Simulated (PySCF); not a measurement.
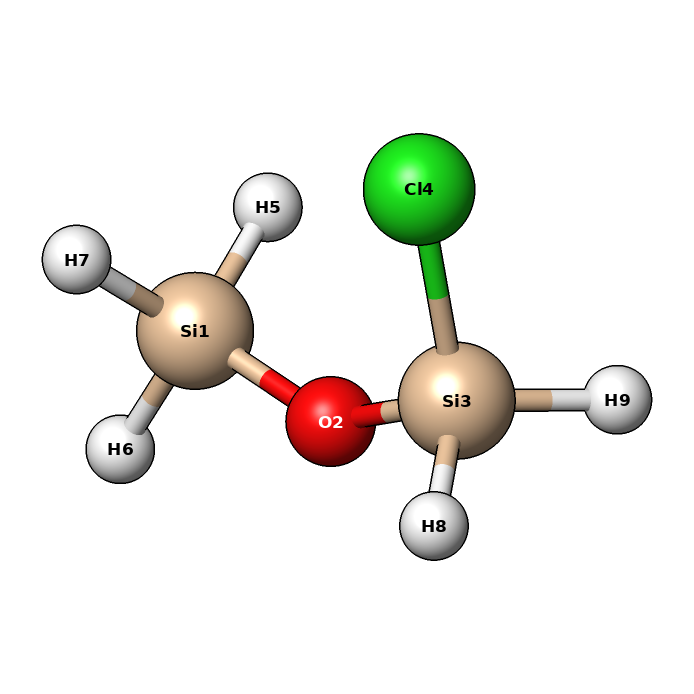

Every bond is drawn as one stick. The computed structure is the end point of a PBE0-D3(BJ)/def2-SVP optimisation. No frequency run is at hand to confirm it as a minimum. Method: PBE0/pcSseg-0 (PySCF 2.14.0).

Question: Which bond has the lowest Mayer bond order?

Answer: Si1–O2, 0.63, at 1.667 Å.

List the Mayer bond orders of Si1–O2, Si1–H5, Si1–H6, Si1–H7, O2–Si3, Si3–Cl4, Si3–H8, Si3–H9.

```tsv
bond	Mayer order	length (Å)
Si1–O2	0.63	1.667
Si1–H5	0.90	1.492
Si1–H6	0.91	1.488
Si1–H7	0.90	1.491
O2–Si3	0.73	1.642
Si3–Cl4	0.78	2.070
Si3–H8	0.87	1.484
Si3–H9	0.87	1.485
```

Time and hardware: the PBE0/pcSseg-0 NMR shielding run behind this (9 atoms in its input) needed 3.2 s of wall time on one thread of Arm Neoverse V1, with a peak memory of 0.48 GiB. The host was shared with other jobs.
